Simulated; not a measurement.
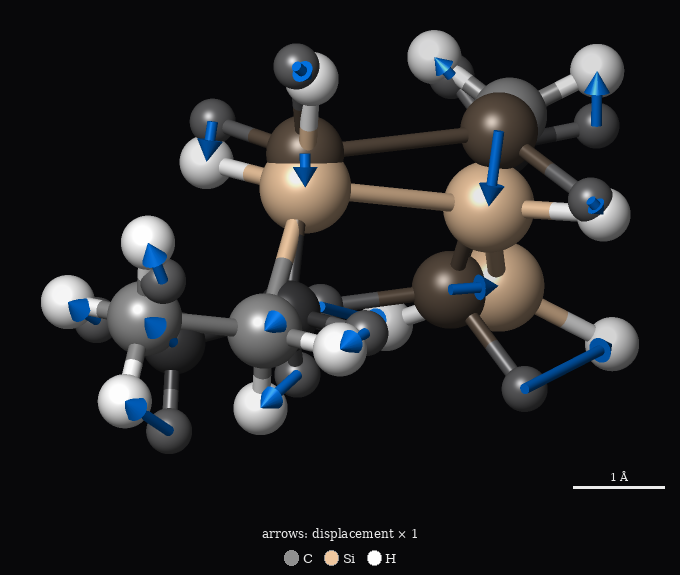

A relaxation of C3H12Si3. The starting structure is drawn faded, the final one solid; blue arrows show the displacements, at their true length. The two geometries are superimposed by the best rigid fit.

The picture is a ball-and-stick view, seen from a free direction.

The run was meant to prepare an end point of a later path (inversion) calculation, from a guessed geometry; whether the relaxed structure still is that end point isn't judged here.

Level of theory: RKS revPBE/6-31G.

Input
```yaml
crystal:
  periodic: [false, false, false]
  atoms:
    - { symbol: C, position_ang: [-2.1347, -1.6503, -1.2239] }
    - { symbol: C, position_ang: [-1.1513, -1.0803, -0.2508] }
    - { symbol: Si, position_ang: [-1.0073, 0.782, -0.2076] }
    - { symbol: Si, position_ang: [0.6367, 1.411, 1.4535] }
    - { symbol: C, position_ang: [2.2189, 1.7135, 0.9043] }
    - { symbol: Si, position_ang: [2.7144, 0.2061, 0.193] }
    - { symbol: H, position_ang: [-3.1589, -1.2281, -0.9982] }
    - { symbol: H, position_ang: [-2.1778, -2.6821, -1.2042] }
    - { symbol: H, position_ang: [-1.9388, -1.2949, -2.2214] }
    - { symbol: H, position_ang: [-0.1769, -1.5231, -0.476] }
    - { symbol: H, position_ang: [-1.4195, -1.4383, 0.7726] }
    - { symbol: H, position_ang: [-0.542, 1.3339, -1.4978] }
    - { symbol: H, position_ang: [-2.3382, 1.4108, 0.1387] }
    - { symbol: H, position_ang: [0.4504, 0.5108, 2.6547] }
    - { symbol: H, position_ang: [2.2895, 2.5469, 0.2319] }
    - { symbol: H, position_ang: [2.8782, 2.069, 1.7575] }
    - { symbol: H, position_ang: [2.0624, -0.1106, -1.0897] }
    - { symbol: H, position_ang: [2.7575, -0.9651, 1.1152] }
basis:
  gaussian: { orbitals: "6-31G" }
hamiltonian:
  xc: revpbe
relax:
  f_tol: 0.015
  max_steps: 40
```

Command:
```bash
dft run input.yaml --threads 1 --pin off --max-ram 2048MiB --backend cpu --events-out ev --progress --plain --runs-dir out
```

Q: Atoms of which element are displaced furthest, and by how much?

A: Hydrogen: up to 1.78 Å, against 0.85 Å for silicon.

Q: What did the optimiser do to the structure, and how much energy did it gain?

A: After 33 accepted moves (34 points after the start) the energy has fallen by 2.132 eV. Largest force component: 6 eV/Å at the start, 0.0086 eV/Å at the end. The line search rejected the trial step at point 5 of the run, counted from 0. The largest move after the best rigid fit is that of H18, 1.78 Å. By element the largest moves are H 1.78 Å, Si 0.85 Å, C 0.65 Å. Some distances before and after: Si4–Si6 2.712 → 2.338 Å, Si4–C5 1.702 → 1.977 Å, C5–Si6 1.739 → 1.958 Å, C2–Si3 1.868 → 1.950 Å. Among the angles between lasting bonds that change: Si4–C5–Si6 104.1° → 72.9°, Si3–Si4–Si6 94.9° → 122.7°, Si4–Si6–H18 94.8° → 121.4°. Cost: 6.7 min on 1 thread of Arm Neoverse N1, with other jobs on the host, peak memory 0.18 GiB.

Limits of the set-up: the basis has no polarisation functions, which atoms past neon need.
